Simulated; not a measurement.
# SiBi (built on the sites of a database entry of SnSb): vibrational entropy S against temperature, fitted and tested on a withheld row

System: SiBi (built on the sites of a database entry of SnSb), 1 Si and 1 Bi in the cell, space group Fm-3m. Cell as run: a = 4.075, b = 4.075, c = 4.075 Å, angles 60.0, 60.0, 60.0°, 2 atoms. From the study “SiBi (built on the sites of a database entry of SnSb): phonons and vibrational spectra”.

Method: DFT LDA, scalar-relativistic, plane waves, PAW. Settings shared by all rows: cutoff 420 eV, 12×12×12 k-mesh, 4×4×4 q-mesh, Methfessel-Paxton occupations, smearing width 0.2 eV. The program's warnings: eigensolver not converged. The phonon runs are without spin polarisation, although the cell has an odd electron count. Spin-orbit coupling is left out, which can matter for the heavy elements here. A phonon run warned that its eigensolver left some bands unconverged in a pass. The starting cell was built on a prototype and not taken from a measurement, so the phase need not exist. These are harmonic frequencies at zero temperature: anharmonic shifts, linewidths and thermal expansion are left out.

Harmonic thermodynamic functions per atom, from the density of states. Interpolated from a 4×4×4 q mesh.

Computed values, one withheld:

| temperature (K) | vibrational entropy S (J/mol-atom/K) |
| --- | --- |
| 0 | 0.00 |
| 50 | 7.50 |
| 100 | 17.83 |
| 200 | 32.40 |
| 300 | 41.93 |
| 400 | 48.89 |
| 500 | ? |
| 600 | 58.85 |
| 700 | 62.66 |
| 800 | 65.97 |
| 900 | 68.89 |
| 1000 | 71.51 |

**Question.** Choose a law, fit it, and give the withheld vibrational entropy S (temperature = 500 K).

**Law.** At high temperature the harmonic entropy is S = 3R [ln(T/θ₀) + 1] + b/T², with kθ₀ the geometric mean of ħω, so S − 3R ln T is a straight line in 1/T² (3R = 24.943 J/(mol K), T in K). Only rows from 300 K up are used. In symbols, S − 3R ln T = c0 + c1 (10⁴/T²), with vibrational entropy S in J/mol-atom/K.

**Fit.** Least squares on 7 rows: the means are 0.0371096 for 10⁴/T² and -100.672 for S − 3R ln T; the sums about the means are Sxx = 0.00829651 and Sxy = 0.0370668. So c1 = Sxy/Sxx = 4.4678 and c0 = -100.672 − c1 × 0.0371096 = -100.837.

| temperature (K) | 10⁴/T² | S − 3R ln T | computed | fit | computed − fit |
| --- | --- | --- | --- | --- | --- |
| 300 | 0.11111 | -100.3417 | 41.93 | 41.931 | -0.001 |
| 400 | 0.0625 | -100.5575 | 48.89 | 48.890 | 0.000 |
| 600 | 0.027778 | -100.7112 | 58.85 | 58.848 | 0.002 |
| 700 | 0.020408 | -100.7462 | 62.66 | 62.660 | 0.000 |
| 800 | 0.015625 | -100.7669 | 65.97 | 65.970 | 0.000 |
| 900 | 0.012346 | -100.7849 | 68.89 | 68.893 | -0.003 |
| 1000 | 0.01 | -100.7929 | 71.51 | 71.511 | -0.001 |

The intercept is 3R (1 − ln θ₀), so θ₀ = exp(1 − c0/3R) = 155 K, or 108 cm⁻¹.

**Prediction.** At temperature = 500 K, 10⁴/T² = 0.04, the fit gives S − 3R ln T = -100.6583, so the law predicts 54.355 J/mol-atom/K. The computed value is 54.36 J/mol-atom/K, within one unit of its last digit of the prediction. The row lies between fitted rows, so this is an interpolation.

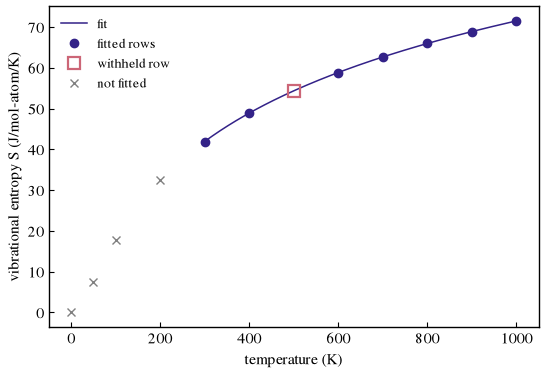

The rows, the fitted law and the withheld row.

Measured cost: 6.9 min on 4 threads of Arm Neoverse N1, shared host (DFPT phonons, LDA, SiBi, 2 atoms, k-mesh 12×12×12, cutoff 420 eV, q-mesh 4×4×4).

[Hosts, paths, dates, database ids (printed as entryN), source tags and the programs' standing remarks are cut or masked in the printed files.]
